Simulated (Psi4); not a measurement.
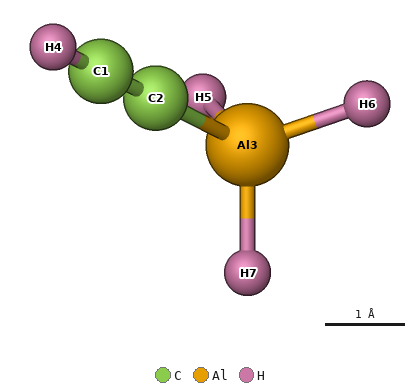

Figure 1. The input geometry (ball-and-stick view, seen at a tilt; atoms are numbered from 1 in the order of the input). Sticks mark near contacts.

## Single-point calculation, with input and output: C2H4Al (charge −1)

System: C2H4Al, charge −1, multiplicity 3, SMILES C#[C][AlH3-].
Method: DSD-PBEP86/6-311+G**, UKS (Psi4 1.11).

The geometry is that of the parent species in another charge or spin state. The geometry comes from this level: GFN2-xTB.

### Input (job.py)
```python
import psi4

psi4.set_memory(1600000000)
psi4.set_num_threads(1)
psi4.core.set_output_file('run.log', False)

with open('c2h4al.xyz') as f:
    atoms = ''.join(f.readlines()[2:])
molecule = psi4.geometry('-1 3\n' + atoms + 'symmetry c1')

psi4.set_options({
    'basis': '6-311+G**',
    'reference': 'uks',
    'puream': True,
    'e_convergence': 1e-09,
    'd_convergence': 1e-08,
    'scf_type': 'pk',
    'dft_radial_points': 99,
    'dft_spherical_points': 590,
    'num_frozen_docc': 7,
    'maxiter': 200,
})

e_tot = psi4.energy("dsd-pbep86")
print(f'dsd-pbep86 energy: {e_tot:.10f} Eh')
```

### File c2h4al.xyz
```
7
C2H4Al
C     -0.916000    -1.890510     0.036740
C     -0.396540    -0.796130     0.007040
Al     0.491510     1.012710    -0.020910
H     -1.380740    -2.845310     0.060780
H      0.284440     1.706620    -1.474090
H     -0.163180     1.963600     1.120790
H      2.080500     0.849040     0.269660
```

Run on 1 thread of Intel Xeon (Granite Rapids), 12 GiB of memory available, shared host.

Launched with:
```bash
python job.py
```

### What the program printed
```
=> Loading Basis Set <=

    Name: 6-311+G**
    Role: ORBITAL
    Keyword: BASIS

         ---------------------------------------------------------
                                   SCF
                              UKS Reference
                        1 Threads,   1525 MiB Core
         ---------------------------------------------------------

  ==> Geometry <==

    Molecular point group: c1
    Full point group: C1

    Geometry (in Angstrom), charge = -1, multiplicity = 3:

       Center              X                  Y                   Z               Mass
    ------------   -----------------  -----------------  -----------------  -----------------
         C           -0.885800876856    -1.831829926743     0.037864516611    12.000000000000
         C           -0.366340876856    -0.737449926743     0.008164516611    12.000000000000
         AL           0.521709123144     1.071390073257    -0.019785483389    26.981538530000
         H           -1.350540876856    -2.786629926743     0.061904516611     1.007825032230
         H            0.314639123144     1.765300073257    -1.472965483389     1.007825032230
         H           -0.132980876856     2.022280073257     1.121914516611     1.007825032230
         H            2.110699123144     0.907720073257     0.270784516611     1.007825032230

  Running in c1 symmetry.

  Rotational constants: A =      2.38878  B =      0.14222  C =      0.14222 [cm^-1]
  Rotational constants: A =  71613.83636  B =   4263.68925  C =   4263.59837 [MHz]
  Nuclear repulsion =   74.135103438769605

  Charge       = -1
  Multiplicity = 3
  Electrons    = 30
  Nalpha       = 16
  Nbeta        = 14

  ==> Algorithm <==

  SCF Algorithm Type is PK.
  DIIS enabled.
  MOM disabled.
  Fractional occupation disabled.
  Guess Type is SAD.
  Energy threshold   = 1.00e-09
  Density threshold  = 1.00e-08
  Integral threshold = 1.00e-12

  ==> Primary Basis <==

  Basis Set: 6-311+G**
    Blend: 6-311+G**
    Number of shells: 50
    Number of basis functions: 98
    Number of Cartesian functions: 101
    Spherical Harmonics?: true
    Max angular momentum: 2

  ==> DFT Potential <==

   => LibXC <=

    Version 7.1.2

   => Composite Functional: DSD-PBEP86 <=

    DSD-PBEP86 SCS Double Hybrid XC Functional (not dispersion corrected)

    Deriv               =              1
    GGA                 =           TRUE
    Meta                =          FALSE

    Exchange Hybrid     =           TRUE
    MP2 Hybrid          =           TRUE

   => Exchange Functionals <=

    0.2800     XC_GGA_X_PBE

   => Exact (HF) Exchange <=

    0.7200               HF

   => Correlation Functionals <=

    0.4400     XC_GGA_C_P86

   => MP2 Correlation <=

    MP2 SCS Hybrid      =           TRUE
    MP2 OS Alpha        =       0.510000
    MP2 SS Alpha        =       0.360000

   => LibXC Density Thresholds  <==

    XC_GGA_C_P86:  1.00E-15
    XC_GGA_X_PBE:  1.00E-15

   => Molecular Quadrature <=

    Radial Scheme          =       TREUTLER
    Pruning Scheme         =           NONE
    Nuclear Scheme         =       TREUTLER

    Blocking Scheme        =         OCTREE
    BS radius alpha        =              1
    Pruning alpha          =              1
    Radial Points          =             99
    Spherical Points       =            590
    Total Points           =         393931
    Total Blocks           =           2839
    Max Points             =            256
    Max Functions          =             97
    Weights Tolerance      =       1.00E-15

  ==> Integral Setup <==

  Using in-core PK algorithm.
   Calculation information:
      Number of atoms:                   7
      Number of AO shells:              50
      Number of primitives:             87
      Number of atomic orbitals:       101
      Number of basis functions:        98

      Integral cutoff                 1.00e-12
      Number of threads:                 1

  Performing in-core PK
  Using 23537052 doubles for integral storage.
  We computed 716394 shell quartets total.
  Whereas there are 813450 unique shell quartets.

  ==> DiskJK: Disk-Based J/K Matrices <==

    J tasked:                  Yes
    K tasked:                  Yes
    wK tasked:                  No
    Memory [MiB]:              703
    Schwarz Cutoff:          1E-12

  Cached 50.0% of DFT collocation blocks in 0.421 [GiB].

  Minimum eigenvalue in the overlap matrix is 1.1158046118E-05.
  Reciprocal condition number of the overlap matrix is 1.6200933582E-06.
    Using symmetric orthogonalization.

  ==> Pre-Iterations <==

  SCF Guess: Superposition of Atomic Densities via on-the-fly atomic UHF (no occupation information).

   -------------------------
    Irrep   Nso     Nmo
   -------------------------
     A         98      98
   -------------------------
    Total      98      98
   -------------------------

  ==> Iterations <==

                        Total Energy        Delta E     RMS |[F,P]|

   @UKS iter SAD:  -319.14460983636752   -3.19145e+02   0.00000e+00
   @UKS iter   1:  -319.78881136036279   -6.44202e-01   7.29149e-03 ADIIS/DIIS
   @UKS iter   2:  -318.54250086555589    1.24631e+00   1.18292e-02 ADIIS/DIIS
   @UKS iter   3:  -320.08437181692176   -1.54187e+00   2.37064e-03 ADIIS/DIIS
   @UKS iter   4:  -320.15654565895022   -7.21738e-02   1.20732e-03 ADIIS/DIIS
   @UKS iter   5:  -320.17220000057404   -1.56543e-02   1.02141e-03 ADIIS/DIIS
   @UKS iter   6:  -320.18371579317727   -1.15158e-02   9.71841e-04 ADIIS/DIIS
   @UKS iter   7:  -320.19807306563916   -1.43573e-02   7.90982e-04 ADIIS/DIIS
   @UKS iter   8:  -320.21515474106991   -1.70817e-02   2.81161e-04 ADIIS/DIIS
   @UKS iter   9:  -320.21728054269721   -2.12580e-03   3.12585e-04 ADIIS/DIIS
[... 42 lines of further cycles ...]
   @UKS iter  52:  -320.22109499968309   -1.92662e-07   2.52401e-06 DIIS
   @UKS iter  53:  -320.22109511464913   -1.14966e-07   3.53849e-07 DIIS
   @UKS iter  54:  -320.22109511412856    5.20572e-10   1.98467e-06 DIIS
   @UKS iter  55:  -320.22109515318624   -3.90577e-08   3.23775e-07 DIIS
   @UKS iter  56:  -320.22109515320818   -2.19416e-11   4.26802e-07 DIIS
   @UKS iter  57:  -320.22109516065422   -7.44603e-09   2.26686e-07 DIIS
   @UKS iter  58:  -320.22109516114023   -4.86011e-10   3.20591e-08 DIIS
   @UKS iter  59:  -320.22109516520254   -4.06231e-09   3.71497e-08 DIIS
   @UKS iter  60:  -320.22109516522204   -1.94973e-11   1.37431e-08 DIIS
   @UKS iter  61:  -320.22109516522545   -3.41061e-12   2.56310e-09 DIIS
  Energy and wave function converged.

  ==> Post-Iterations <==

   Electrons on quadrature grid:
      Nalpha   =   15.9999999430 ; deviation = -5.695e-08
      Nbeta    =   14.0000001049 ; deviation = 1.049e-07
      Ntotal   =   30.0000000480 ; deviation = 4.796e-08

   @Spin Contamination Metric:   1.082144199E-02
   @S^2 Expected:                2.000000000E+00
   @S^2 Observed:                2.010821442E+00
   @S   Expected:                1.000000000E+00
   @S   Observed:                1.000000000E+00

    Orbital Energies [Eh]
    ---------------------

    Alpha Occupied:

       1A    -57.378841     2A    -10.719545     3A    -10.693365
       4A     -4.389615     5A     -2.785184     6A     -2.785135
       7A     -2.784960     8A     -0.832042     9A     -0.542656
      10A     -0.376676    11A     -0.327314    12A     -0.254709
      13A     -0.240862    14A     -0.173970    15A     -0.168758
      16A      0.002697

    Alpha Virtual:

      17A      0.145474    18A      0.163515    19A      0.173238
      20A      0.173338    21A      0.184494    22A      0.210661
      23A      0.227346    24A      0.259454    25A      0.262481
      26A      0.296938    27A      0.300463    28A      0.303017
      29A      0.316794    30A      0.338833    31A      0.354367
      32A      0.355853    33A      0.387631    34A      0.419092
      35A      0.427231    36A      0.431169    37A      0.517115
      38A      0.596313    39A      0.655438    40A      0.664665
      41A      0.695204    42A      0.730004    43A      0.765196
      44A      0.787061    45A      0.805098    46A      0.827131
      47A      0.890569    48A      0.931788    49A      0.939704
      50A      0.968174    51A      1.053734    52A      1.054193
      53A      1.095198    54A      1.112594    55A      1.113660
      56A      1.120369    57A      1.200737    58A      1.400884
      59A      1.427730    60A      1.442246    61A      1.444230
      62A      1.460612    63A      1.480059    64A      1.676911
      65A      1.790503    66A      1.793317    67A      1.854660
      68A      1.857158    69A      1.928811    70A      1.939086
      71A      1.948429    72A      2.005568    73A      2.019045
      74A      2.118044    75A      2.233018    76A      2.391560
      77A      2.391765    78A      2.661421    79A      2.690018
      80A      2.769553    81A      2.958846    82A      3.020031
      83A      3.020211    84A      3.062670    85A      3.107146
      86A      3.143030    87A      3.354335    88A      3.390772
      89A      3.558184    90A      3.772933    91A      3.868340
      92A      5.096205    93A      8.896346    94A      8.896657
      95A      8.955152    96A     24.358070    97A     25.863705
      98A    122.514325

    Beta Occupied:

       1A    -57.379208     2A    -10.702424     3A    -10.677136
       4A     -4.390153     5A     -2.786247     6A     -2.785449
       7A     -2.785159     8A     -0.743111     9A     -0.501865
      10A     -0.355049    11A     -0.233827    12A     -0.216749
      13A     -0.167704    14A     -0.165380

    Beta Virtual:

      15A      0.099320    16A      0.149550    17A      0.164078
      18A      0.173620    19A      0.175702    20A      0.186283
      21A      0.215992    22A      0.228318    23A      0.266830
      24A      0.268584    25A      0.292586    26A      0.301120
      27A      0.304551    28A      0.307065    29A      0.343230
      30A      0.365349    31A      0.365454    32A      0.393556
      33A      0.403556    34A      0.425152    35A      0.432689
      36A      0.445643    37A      0.522612    38A      0.620569
      39A      0.666095    40A      0.674592    41A      0.700612
      42A      0.733469    43A      0.793482    44A      0.816834
      45A      0.834007    46A      0.861137    47A      0.904796
      48A      0.952980    49A      0.977154    50A      1.007222
      51A      1.055047    52A      1.057212    53A      1.108555
      54A      1.114987    55A      1.117281    56A      1.140103
      57A      1.212604    58A      1.427067    59A      1.448265
      60A      1.485211    61A      1.512340    62A      1.519709
      63A      1.523497    64A      1.678855    65A      1.794284
      66A      1.797341    67A      1.911778    68A      1.915758
      69A      1.950549    70A      1.958142    71A      1.960750
      72A      2.023072    73A      2.037894    74A      2.132579
      75A      2.239297    76A      2.392712    77A      2.394642
      78A      2.698982    79A      2.720295    80A      2.782816
      81A      2.967788    82A      3.021156    83A      3.024486
      84A      3.064792    85A      3.155455    86A      3.184344
      87A      3.403090    88A      3.427719    89A      3.572242
      90A      3.793140    91A      3.883665    92A      5.096204
      93A      8.896154    94A      8.896636    95A      8.954584
      96A     24.370827    97A     25.876099    98A    122.514016

    Final Occupation by Irrep:
              A
    DOCC [    14 ]
    SOCC [     2 ]
    NA   [    16 ]
    NB   [    14 ]

  @UKS Final Energy:  -320.22109516522545

   => Energetics <=

    Nuclear Repulsion Energy =             74.1351034387696046
    One-Electron Energy =                -594.0661286371971528
    Two-Electron Energy =                 208.5587320196774215
    DFT Exchange-Correlation Energy =      -8.8488019864753689
    Empirical Dispersion Energy =           0.0000000000000000
    VV10 Nonlocal Energy =                  0.0000000000000000
    Total Energy =                       -320.2210951652254494

  UHF NO Occupations:
  HONO-2 :   14  A 1.9970487
  HONO-1 :   15  A 1.0000000
  HONO-0 :   16  A 1.0000000
  LUNO+0 :   17  A 0.0029513
  LUNO+1 :   18  A 0.0017032
  LUNO+2 :   19  A 0.0003207
  LUNO+3 :   20  A 0.0002203

Computation Completed

Properties will be evaluated at   0.000000,   0.000000,   0.000000 [a0]

Properties computed using the SCF density matrix

 Multipole Moments:

 ------------------------------------------------------------------------------------
     Multipole            Electronic (a.u.)      Nuclear  (a.u.)        Total (a.u.)
 ------------------------------------------------------------------------------------

 L = 1.  Multiply by 2.5417464519 to convert [e a0] to [Debye]
 Dipole X            :         -1.1450568            0.3990810           -0.7459758
 Dipole Y            :         -2.2884759            0.7956921           -1.4927838
 Dipole Z            :          0.0233823            0.0011357            0.0245180
 Magnitude           :                                                    1.6689771

 ------------------------------------------------------------------------------------

	total time  =         86 seconds =       1.43 minutes

   => Loading Basis Set <=

    Name: (6-311+G** AUX)
    Role: RIFIT
    Keyword: DF_BASIS_MP2

	 --------------------------------------------------------
	                          DF-MP2
	      2nd-Order Density-Fitted Moller-Plesset Theory
	              UMP2 Wavefunction,   1 Threads

	 --------------------------------------------------------

	 --------------------------------------------------------
	                 NBF =    98, NAUX =   479
	 --------------------------------------------------------
	   CLASS    FOCC     OCC    AOCC    AVIR     VIR    FVIR
	   ALPHA       7      16       9      82      82       0
	    BETA       7      14       7      84      84       0
	 --------------------------------------------------------

	-----------------------------------------------------------
	 ==================> DF-MP2 Energies <====================
	-----------------------------------------------------------
	 Reference Energy          =    -320.2210951652254494 [Eh]
	 Singles Energy            =      -0.0000000000000000 [Eh]
	 Same-Spin Energy          =      -0.0714621267149628 [Eh]
	 Opposite-Spin Energy      =      -0.2739595066300852 [Eh]
	 Correlation Energy        =      -0.3454216333450480 [Eh]
	 Total Energy              =    -320.5665167985704898 [Eh]
	-----------------------------------------------------------
	 ================> DF-SCS-MP2 Energies <==================
	-----------------------------------------------------------
	 SCS Same-Spin Scale       =       0.3600000000000000 [-]
	 SCS Opposite-Spin Scale   =       0.5100000000000000 [-]
	 SCS Same-Spin Energy      =      -0.0257263656173866 [Eh]
	 SCS Opposite-Spin Energy  =      -0.1397193483813435 [Eh]
	 SCS Correlation Energy    =      -0.3525721168610899 [Eh]
	 SCS Total Energy          =    -320.5736672820865465 [Eh]
	-----------------------------------------------------------

    DSD-PBEP86 Energy Summary
    -------------------------
    DFT Reference Energy                  =  -320.2210951652254494
    Scaled MP2 Correlation                =    -0.1654457139987301
    @Final double-hybrid DFT total energy =  -320.3865408792241851

	total time  =          1 seconds =       0.02 minutes
```

### Summary

| quantity | value |
| --- | --- |
| outcome | converged |
| total energy | −320.386541 hartree |
| SCF energy | −320.221095 hartree |
| basis functions | 98 |
| ⟨S²⟩ | 2.011 |
| wall time | 88 s |
| peak memory | 0.84 GiB |

### Notes

The record of the run, not the program, notes: unbound anion.
